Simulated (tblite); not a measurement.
C₂H₆Cl₂Si: geometry relaxation

The run: geometry relaxation of C₂H₆Cl₂Si, SMILES C[Si](C)(Cl)Cl. Method and program: GFN2-xTB geometry optimisation, gas phase (tblite 0.8.0).

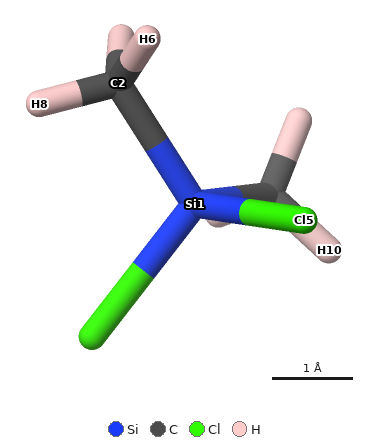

**Figure 1.** The structure as given in the input (stick view, seen at a tilt; atoms are numbered from 1 in the order of the input). Bond lengths as drawn: Cl–Si 2.12 to 2.14 Å, C–H 1.02 to 1.05 Å and C–Si 1.83 to 1.84 Å.

**Summary**

| quantity | value |
| --- | --- |
| outcome | converged |
| total energy | −496.5895 eV |
| hardware | 1 CPU thread, shared host |
| wall time | 1.8 s |
| peak memory | 0.17 GiB |

**Input**
```
{"job": {"kind": "relax", "xc": "GFN2-xTB", "basis": "xTB"}, "charge": 0, "multiplicity": 1}
Si    -1.016364    -0.268580    -1.173700
C      0.465678     0.579399    -1.823433
C     -1.750153     0.719228     0.188689
Cl    -0.487863    -2.201736    -0.491075
Cl    -2.454706    -0.445494    -2.751330
H      0.305203     0.946703    -2.782097
H      0.703029     1.381579    -1.196341
H      1.264335    -0.091852    -1.831334
H     -1.204536     0.525656     1.068191
H     -2.709331     0.416915     0.346115
H     -1.708025     1.714381    -0.026112
```

The first line tells a small driver script what to run in tblite; the rest is the geometry in Å.

Launch command:
```bash
OMP_NUM_THREADS=1 python <driver script> task.json out
```

**The program's output**
```
step      E/eV     max force
  0    -495.97814    2.990
  1    -496.35253    1.855
  2    -496.47491    0.362
  3    -496.48662    0.327
  4    -496.50367    0.506
  5    -496.52204    0.620
  6    -496.53546    0.391
  7    -496.54065    0.176
  8    -496.54318    0.143
  9    -496.54551    0.136
 10    -496.54719    0.132
 11    -496.54849    0.115
 12    -496.54971    0.092
 13    -496.55102    0.152
 14    -496.55239    0.167
 15    -496.55357    0.111
 16    -496.55438    0.077
 17    -496.55499    0.075
 18    -496.55544    0.060
 19    -496.55575    0.052
 20    -496.55603    0.046
 21    -496.55643    0.066
 22    -496.55713    0.097
 23    -496.55824    0.151
 24    -496.55955    0.158
 25    -496.56042    0.103
 26    -496.56071    0.046
 27    -496.56081    0.028
 28    -496.56090    0.032
 29    -496.56100    0.036
 30    -496.56107    0.032
 31    -496.56112    0.017
 32    -496.56115    0.017
 33    -496.56120    0.028
 34    -496.56129    0.044
 35    -496.56146    0.070
 36    -496.56175    0.086
 37    -496.56214    0.075
 38    -496.56256    0.078
 39    -496.56305    0.078
 40    -496.56369    0.091
 41    -496.56450    0.104
 42    -496.56529    0.070
 43    -496.56588    0.067
 44    -496.56615    0.094
 45    -496.56658    0.126
 46    -496.56703    0.078
 47    -496.56771    0.033
 48    -496.56827    0.049
 49    -496.56863    0.058
 50    -496.56893    0.046
 51    -496.56916    0.058
 52    -496.56949    0.044
 53    -496.56976    0.052
 54    -496.57012    0.057
 55    -496.57037    0.053
 56    -496.57091    0.046
 57    -496.57139    0.034
 58    -496.57175    0.051
 59    -496.57176    0.067
 60    -496.57206    0.028
 61    -496.57212    0.021
 62    -496.57219    0.017
 63    -496.57226    0.018
 64    -496.57236    0.026
 65    -496.57253    0.031
 66    -496.57279    0.039
 67    -496.57317    0.061
 68    -496.57370    0.095
 69    -496.57436    0.068
 70    -496.57488    0.147
 71    -496.57580    0.053
 72    -496.57656    0.049
 73    -496.57766    0.082
 74    -496.57869    0.083
 75    -496.57990    0.073
 76    -496.57395    0.391
 77    -496.58097    0.067
 78    -496.58152    0.056
 79    -496.57651    0.395
 80    -496.58233    0.057
 81    -496.58287    0.057
 82    -496.57816    0.388
 83    -496.58380    0.056
 84    -496.58437    0.055
 85    -496.58279    0.303
 86    -496.58560    0.050
 87    -496.58615    0.046
 88    -496.58698    0.129
 89    -496.58768    0.046
 90    -496.58812    0.031
 91    -496.58853    0.040
 92    -496.58866    0.032
 93    -496.58880    0.026
 94    -496.58891    0.036
 95    -496.58902    0.037
 96    -496.58915    0.037
 97    -496.58927    0.022
 98    -496.58933    0.018
 99    -496.58937    0.016
100    -496.58941    0.009
101    -496.58943    0.008
102    -496.58944    0.011
103    -496.58945    0.012
104    -496.58946    0.011
105    -496.58947    0.008
106    -496.58948    0.008
107    -496.58949    0.007
```

**Trajectory as extended XYZ (Å, eV, eV/Å), 19 of the 28 frames kept, from step=0 to step=107**
```
11
Properties=species:S:1:pos:R:3:forces:R:3 step=0 energy=-495.97814
Si   -1.0164   -0.2686   -1.1737   -1.3300  -2.4360  -1.1130
C     0.4657    0.5794   -1.8234    0.0180  -0.1620   0.1760
C    -1.7502    0.7192    0.1887    1.1950  -1.2370   0.1570
Cl   -0.4879   -2.2017   -0.4911   -0.3210   0.8530  -0.3370
Cl   -2.4547   -0.4455   -2.7513    0.7160  -0.0060   0.8170
H     0.3052    0.9467   -2.7821   -0.1220   0.6180  -1.6710
H     0.7030    1.3816   -1.1963    0.5360   1.2160   0.8420
H     1.2643   -0.0919   -1.8313    1.4330  -0.8510  -0.1790
H    -1.2045    0.5257    1.0682    0.6330  -0.0600   1.1960
H    -2.7093    0.4169    0.3461   -2.7260  -0.5700   0.5680
H    -1.7080    1.7144   -0.0261   -0.0320   2.6350  -0.4570
11
Properties=species:S:1:pos:R:3:forces:R:3 step=8 energy=-496.54318
Si   -1.0508   -0.3252   -1.2108   -0.0070  -0.0590  -0.0240
C     0.5005    0.5648   -1.8517    0.0600   0.0560  -0.0080
C    -1.7838    0.6831    0.2175    0.0090   0.0990   0.0560
Cl   -0.5419   -2.1709   -0.5370   -0.0330  -0.0600  -0.0210
Cl   -2.4195   -0.4906   -2.7014   -0.0040  -0.0440  -0.0040
H     0.3543    0.9719   -2.8466   -0.0010  -0.0090  -0.0420
H     0.7354    1.3946   -1.1943    0.0850   0.0730   0.0050
H     1.3736   -0.0786   -1.8810   -0.0090  -0.0530  -0.0270
H    -1.2044    0.5404    1.1244   -0.0540  -0.0500   0.0580
H    -2.8219    0.4480    0.4315    0.0270  -0.0760   0.0110
H    -1.7343    1.7388   -0.0231   -0.0730   0.1230  -0.0040
11
Properties=species:S:1:pos:R:3:forces:R:3 step=12 energy=-496.54971
Si   -1.0469   -0.3221   -1.2083    0.0220   0.0740   0.0300
C     0.5118    0.5713   -1.8554   -0.0400  -0.0260   0.0140
C    -1.7869    0.6951    0.2246    0.0110  -0.0500  -0.0450
Cl   -0.5551   -2.1830   -0.5464   -0.0320   0.0400  -0.0270
Cl   -2.4195   -0.5062   -2.7002    0.0450  -0.0090   0.0420
H     0.3616    0.9708   -2.8547   -0.0050  -0.0040   0.0290
H     0.7562    1.4037   -1.2003    0.0510  -0.0190  -0.0590
H     1.3785   -0.0829   -1.8920   -0.0350  -0.0040   0.0060
H    -1.2185    0.5362    1.1371    0.0030   0.0640  -0.0130
H    -2.8204    0.4386    0.4410    0.0130  -0.0270  -0.0540
H    -1.7535    1.7547   -0.0179   -0.0320  -0.0400   0.0760
11
Properties=species:S:1:pos:R:3:forces:R:3 step=16 energy=-496.55438
Si   -1.0402   -0.3082   -1.2022    0.0250   0.0030   0.0170
C     0.5157    0.5732   -1.8565    0.0470   0.0110  -0.0290
C    -1.7879    0.6975    0.2265   -0.0370   0.0070   0.0600
Cl   -0.5732   -2.1814   -0.5599    0.0130   0.0280   0.0200
Cl   -2.4077   -0.5194   -2.6885   -0.0200   0.0300  -0.0320
H     0.3635    0.9687   -2.8556   -0.0280   0.0010  -0.0320
H     0.7869    1.4086   -1.2181    0.0040  -0.0040   0.0180
H     1.3726   -0.0912   -1.8989    0.0150  -0.0450  -0.0020
H    -1.2281    0.5478    1.1443    0.0450   0.0110   0.0150
H    -2.8165    0.4202    0.4324   -0.0600  -0.0430  -0.0230
H    -1.7777    1.7604    0.0041   -0.0060   0.0020  -0.0120
11
Properties=species:S:1:pos:R:3:forces:R:3 step=24 energy=-496.55955
Si   -1.0334   -0.2783   -1.1949    0.1210  -0.0590   0.0820
C     0.5369    0.5669   -1.8732   -0.0400  -0.0160   0.0140
C    -1.8079    0.6954    0.2453    0.0100  -0.0200  -0.0610
Cl   -0.5663   -2.1518   -0.5383   -0.0060   0.0440  -0.0080
Cl   -2.3931   -0.4785   -2.6874   -0.0460   0.0150  -0.0460
H     0.3645    0.9580   -2.8721    0.0310   0.0190   0.0190
H     0.8390    1.3968   -1.2400    0.0040  -0.0230  -0.0310
H     1.3752   -0.1227   -1.9299   -0.0370   0.0120   0.0010
H    -1.2424    0.5649    1.1634   -0.0050   0.0030  -0.0220
H    -2.8268    0.3683    0.4334   -0.0040   0.0090   0.0330
H    -1.8385    1.7572    0.0214   -0.0260   0.0160   0.0180
11
Properties=species:S:1:pos:R:3:forces:R:3 step=32 energy=-496.56115
Si   -1.0255   -0.2754   -1.1890    0.0030   0.0000   0.0030
C     0.5410    0.5633   -1.8784   -0.0030   0.0000   0.0070
C    -1.8157    0.6937    0.2450    0.0040   0.0020   0.0000
Cl   -0.5600   -2.1434   -0.5268   -0.0050   0.0140  -0.0100
Cl   -2.3894   -0.4571   -2.6874   -0.0070  -0.0080  -0.0050
H     0.3699    0.9608   -2.8747    0.0000  -0.0010   0.0080
H     0.8583    1.3892   -1.2490    0.0040  -0.0080   0.0120
H     1.3706   -0.1353   -1.9416   -0.0030   0.0030  -0.0050
H    -1.2460    0.5725    1.1615    0.0080   0.0070   0.0010
H    -2.8286    0.3517    0.4410    0.0060  -0.0070   0.0050
H    -1.8672    1.7561    0.0268   -0.0060  -0.0010  -0.0150
11
Properties=species:S:1:pos:R:3:forces:R:3 step=36 energy=-496.56175
Si   -1.0266   -0.2701   -1.1883    0.0000  -0.0830  -0.0230
C     0.5417    0.5625   -1.8744    0.0350   0.0060  -0.0190
C    -1.8183    0.6951    0.2431   -0.0050   0.0140   0.0200
Cl   -0.5600   -2.1413   -0.5283   -0.0120   0.0370  -0.0130
Cl   -2.3902   -0.4542   -2.6857   -0.0110  -0.0060  -0.0180
H     0.3732    0.9702   -2.8665   -0.0220   0.0210  -0.0030
H     0.8728    1.3776   -1.2386   -0.0030   0.0010   0.0190
H     1.3631   -0.1434   -1.9515    0.0180  -0.0180   0.0080
H    -1.2332    0.5880    1.1521   -0.0220   0.0350   0.0020
H    -2.8235    0.3379    0.4523    0.0160  -0.0100   0.0160
H    -1.8917    1.7538    0.0133    0.0060   0.0020   0.0110
11
Properties=species:S:1:pos:R:3:forces:R:3 step=40 energy=-496.56369
Si   -1.0323   -0.2748   -1.1950   -0.0020   0.0890  -0.0160
C     0.5469    0.5604   -1.8639   -0.0200  -0.0290   0.0010
C    -1.8222    0.6996    0.2351    0.0170  -0.0190  -0.0370
Cl   -0.5644   -2.1370   -0.5399    0.0110  -0.0810   0.0320
Cl   -2.4003   -0.4581   -2.6879    0.0010   0.0010  -0.0310
H     0.3780    1.0077   -2.8393   -0.0100   0.0230   0.0230
H     0.9001    1.3432   -1.1977   -0.0260  -0.0330  -0.0210
H     1.3507   -0.1623   -1.9733    0.0170   0.0110  -0.0030
H    -1.1993    0.6421    1.1228   -0.0260   0.0570   0.0190
H    -2.8034    0.3090    0.4941    0.0290  -0.0080  -0.0060
H    -1.9466    1.7463   -0.0275    0.0100  -0.0110   0.0380
11
Properties=species:S:1:pos:R:3:forces:R:3 step=48 energy=-496.56827
Si   -1.0402   -0.2682   -1.2026    0.0300   0.0380  -0.0080
C     0.5586    0.5433   -1.8504    0.0100   0.0090  -0.0030
C    -1.8318    0.7124    0.2230    0.0130  -0.0170  -0.0230
Cl   -0.5772   -2.1361   -0.5462   -0.0200  -0.0270   0.0230
Cl   -2.4022   -0.4441   -2.7038    0.0300   0.0050  -0.0010
H     0.3935    1.0965   -2.7702   -0.0380  -0.0040   0.0050
H     0.9715    1.2379   -1.1248   -0.0150  -0.0050   0.0160
H     1.3224   -0.2032   -2.0509   -0.0070  -0.0030  -0.0210
H    -1.1480    0.8005    1.0627   -0.0240   0.0060  -0.0060
H    -2.7333    0.2214    0.5815    0.0120   0.0200   0.0070
H    -2.1061    1.7158   -0.0908    0.0090  -0.0230   0.0100
11
Properties=species:S:1:pos:R:3:forces:R:3 step=56 energy=-496.57091
Si   -1.0322   -0.2684   -1.1990   -0.0280  -0.0030   0.0030
C     0.5687    0.5368   -1.8408   -0.0190   0.0020  -0.0070
C    -1.8370    0.7178    0.2128    0.0130   0.0000   0.0290
Cl   -0.6092   -2.1418   -0.5342    0.0100  -0.0270   0.0230
Cl   -2.3734   -0.4305   -2.7169   -0.0120  -0.0070  -0.0400
H     0.3805    1.1558   -2.7140    0.0090   0.0030   0.0400
H     1.0206    1.1654   -1.0786    0.0200  -0.0170  -0.0380
H     1.2985   -0.2173   -2.1236    0.0080   0.0300  -0.0040
H    -1.1265    0.8994    1.0143   -0.0170   0.0190  -0.0010
H    -2.6787    0.1792    0.6414   -0.0010   0.0110  -0.0190
H    -2.2041    1.6798   -0.1337    0.0170  -0.0140   0.0130
11
Properties=species:S:1:pos:R:3:forces:R:3 step=60 energy=-496.57206
Si   -1.0333   -0.2756   -1.1962    0.0130  -0.0060  -0.0170
C     0.5683    0.5325   -1.8351    0.0110   0.0020   0.0060
C    -1.8364    0.7202    0.2101   -0.0010   0.0000  -0.0020
Cl   -0.6281   -2.1516   -0.5230    0.0110   0.0080   0.0030
Cl   -2.3578   -0.4285   -2.7330    0.0000  -0.0110   0.0010
H     0.3696    1.1875   -2.6782    0.0000   0.0010   0.0010
H     1.0440    1.1300   -1.0633    0.0040  -0.0120   0.0100
H     1.2904   -0.2124   -2.1595   -0.0240   0.0050  -0.0140
H    -1.1192    0.9469    0.9929    0.0060  -0.0010   0.0060
H    -2.6521    0.1660    0.6669   -0.0190   0.0160  -0.0060
H    -2.2382    1.6611   -0.1540   -0.0020  -0.0020   0.0120
11
Properties=species:S:1:pos:R:3:forces:R:3 step=64 energy=-496.57236
Si   -1.0320   -0.2803   -1.1965   -0.0170   0.0130   0.0140
C     0.5681    0.5329   -1.8308   -0.0030  -0.0080  -0.0030
C    -1.8354    0.7204    0.2077   -0.0160   0.0050  -0.0120
Cl   -0.6345   -2.1555   -0.5185    0.0190   0.0060   0.0000
Cl   -2.3506   -0.4325   -2.7383   -0.0010  -0.0130   0.0030
H     0.3647    1.2024   -2.6608   -0.0020   0.0220   0.0010
H     1.0537    1.1131   -1.0521    0.0050  -0.0110   0.0070
H     1.2818   -0.2088   -2.1777    0.0050  -0.0150  -0.0100
H    -1.1128    0.9641    0.9809   -0.0120  -0.0110   0.0030
H    -2.6453    0.1676    0.6770    0.0100   0.0000  -0.0060
H    -2.2504    1.6529   -0.1634    0.0110   0.0110   0.0040
11
Properties=species:S:1:pos:R:3:forces:R:3 step=72 energy=-496.57656
Si   -1.0383   -0.2752   -1.1960    0.0110  -0.0030  -0.0050
C     0.5669    0.5267   -1.8269    0.0210   0.0100  -0.0140
C    -1.8506    0.7346    0.1964    0.0170  -0.0170  -0.0050
Cl   -0.5939   -2.1308   -0.4931   -0.0140  -0.0140   0.0220
Cl   -2.3330   -0.4773   -2.7502   -0.0160  -0.0010   0.0130
H     0.3626    1.2859   -2.5768    0.0170  -0.0080   0.0240
H     1.1136    1.0005   -1.0164    0.0050  -0.0130  -0.0260
H     1.2250   -0.2139   -2.2764   -0.0220   0.0440  -0.0030
H    -1.1193    0.9978    0.9545   -0.0020   0.0070   0.0240
H    -2.6389    0.1709    0.6874   -0.0230  -0.0010  -0.0100
H    -2.2868    1.6568   -0.1748    0.0050  -0.0050  -0.0210
11
Properties=species:S:1:pos:R:3:forces:R:3 step=80 energy=-496.58233
Si   -1.0326   -0.2861   -1.1838    0.0140  -0.0040   0.0070
C     0.5627    0.5260   -1.8229   -0.0140   0.0000   0.0010
C    -1.8639    0.7469    0.1815    0.0050  -0.0070  -0.0060
Cl   -0.5680   -2.1127   -0.4209   -0.0100  -0.0170   0.0130
Cl   -2.2815   -0.5540   -2.7654   -0.0380   0.0090   0.0410
H     0.3468    1.4089   -2.4154    0.0000   0.0280  -0.0100
H     1.2095    0.8252   -1.0056    0.0290   0.0170   0.0390
H     1.1263   -0.1598   -2.4482    0.0180  -0.0150  -0.0400
H    -1.1359    1.0277    0.9376   -0.0230   0.0110   0.0020
H    -2.6546    0.1945    0.6827    0.0010  -0.0130  -0.0320
H    -2.3014    1.6596   -0.2120    0.0180  -0.0070  -0.0150
11
Properties=species:S:1:pos:R:3:forces:R:3 step=84 energy=-496.58437
Si   -1.0267   -0.2879   -1.1784    0.0050  -0.0050   0.0190
C     0.5638    0.5275   -1.8250    0.0040   0.0090  -0.0140
C    -1.8686    0.7505    0.1770    0.0210  -0.0190   0.0010
Cl   -0.5572   -2.1062   -0.3965   -0.0050  -0.0050   0.0060
Cl   -2.2733   -0.5803   -2.7572   -0.0380   0.0140   0.0370
H     0.3475    1.4402   -2.3720   -0.0020   0.0090   0.0110
H     1.2381    0.7792   -1.0127    0.0140   0.0020   0.0040
H     1.0960   -0.1382   -2.4994    0.0140   0.0030  -0.0040
H    -1.1510    1.0214    0.9468   -0.0150   0.0150  -0.0090
H    -2.6699    0.2014    0.6647   -0.0120  -0.0040  -0.0380
H    -2.2915    1.6686   -0.2197    0.0130  -0.0160  -0.0120
11
Properties=species:S:1:pos:R:3:forces:R:3 step=88 energy=-496.58698
Si   -1.0105   -0.2935   -1.1647    0.0070  -0.0180   0.0140
C     0.5663    0.5339   -1.8337    0.0680   0.0390  -0.0500
C    -1.8757    0.7532    0.1675    0.0040   0.0040   0.0350
Cl   -0.5262   -2.0913   -0.3413    0.0130   0.0160  -0.0130
Cl   -2.2734   -0.6394   -2.7203   -0.0150   0.0220   0.0210
H     0.3512    1.5016   -2.2863    0.0090  -0.1110   0.0630
H     1.2949    0.6941   -1.0399   -0.0620  -0.0240  -0.1000
H     1.0361   -0.0856   -2.5988   -0.0230   0.0760   0.1020
H    -1.1924    0.9840    0.9813   -0.0250  -0.0010  -0.0320
H    -2.7238    0.2241    0.5986    0.0250   0.0410  -0.0470
H    -2.2392    1.6951   -0.2348   -0.0020  -0.0440   0.0090
11
Properties=species:S:1:pos:R:3:forces:R:3 step=96 energy=-496.58915
Si   -1.0033   -0.2989   -1.1596    0.0030   0.0010   0.0090
C     0.5646    0.5356   -1.8387   -0.0040  -0.0040  -0.0040
C    -1.8729    0.7522    0.1644    0.0000  -0.0070  -0.0100
Cl   -0.4947   -2.0848   -0.3314    0.0090  -0.0170  -0.0040
Cl   -2.2945   -0.6495   -2.6900    0.0020   0.0070  -0.0040
H     0.3410    1.5031   -2.2785   -0.0020  -0.0100   0.0040
H     1.2980    0.6900   -1.0531    0.0020   0.0100   0.0080
H     1.0340   -0.0736   -2.6067   -0.0040   0.0010  -0.0080
H    -1.2167    0.9421    1.0079    0.0100   0.0150   0.0080
H    -2.7568    0.2495    0.5458   -0.0270  -0.0220   0.0140
H    -2.1914    1.7105   -0.2326    0.0110   0.0270  -0.0130
11
Properties=species:S:1:pos:R:3:forces:R:3 step=104 energy=-496.58946
Si   -1.0035   -0.3044   -1.1578    0.0010   0.0040   0.0010
C     0.5633    0.5336   -1.8348   -0.0010   0.0020  -0.0040
C    -1.8715    0.7520    0.1634    0.0030  -0.0020   0.0000
Cl   -0.4947   -2.0954   -0.3412   -0.0010  -0.0050  -0.0020
Cl   -2.2963   -0.6405   -2.6903    0.0020  -0.0020  -0.0030
H     0.3334    1.4965   -2.2808   -0.0010   0.0030  -0.0030
H     1.2914    0.7000   -1.0466    0.0030  -0.0010  -0.0010
H     1.0401   -0.0752   -2.5988   -0.0020  -0.0010   0.0050
H    -1.2117    0.9503    1.0024    0.0020   0.0020   0.0110
H    -2.7540    0.2507    0.5521   -0.0050   0.0010   0.0020
H    -2.1892    1.7087   -0.2401   -0.0010  -0.0010  -0.0060
11
Properties=species:S:1:pos:R:3:forces:R:3 step=107 energy=-496.58949
Si   -1.0025   -0.3043   -1.1564    0.0000   0.0030   0.0050
C     0.5634    0.5338   -1.8353    0.0000   0.0050   0.0010
C    -1.8718    0.7519    0.1645    0.0000   0.0010   0.0070
Cl   -0.4949   -2.0975   -0.3428   -0.0010   0.0020  -0.0010
Cl   -2.2940   -0.6398   -2.6901   -0.0030  -0.0020  -0.0050
H     0.3324    1.4958   -2.2830   -0.0010   0.0010  -0.0010
H     1.2927    0.7020   -1.0487    0.0010   0.0000   0.0030
H     1.0399   -0.0761   -2.5983   -0.0010  -0.0050  -0.0020
H    -1.2138    0.9498    1.0054    0.0000   0.0010   0.0000
H    -2.7558    0.2518    0.5519    0.0020  -0.0010  -0.0030
H    -2.1885    1.7089   -0.2396    0.0040  -0.0050  -0.0030
```

Hardware used: one thread of Arm Neoverse V1. The machine was shared with other jobs.
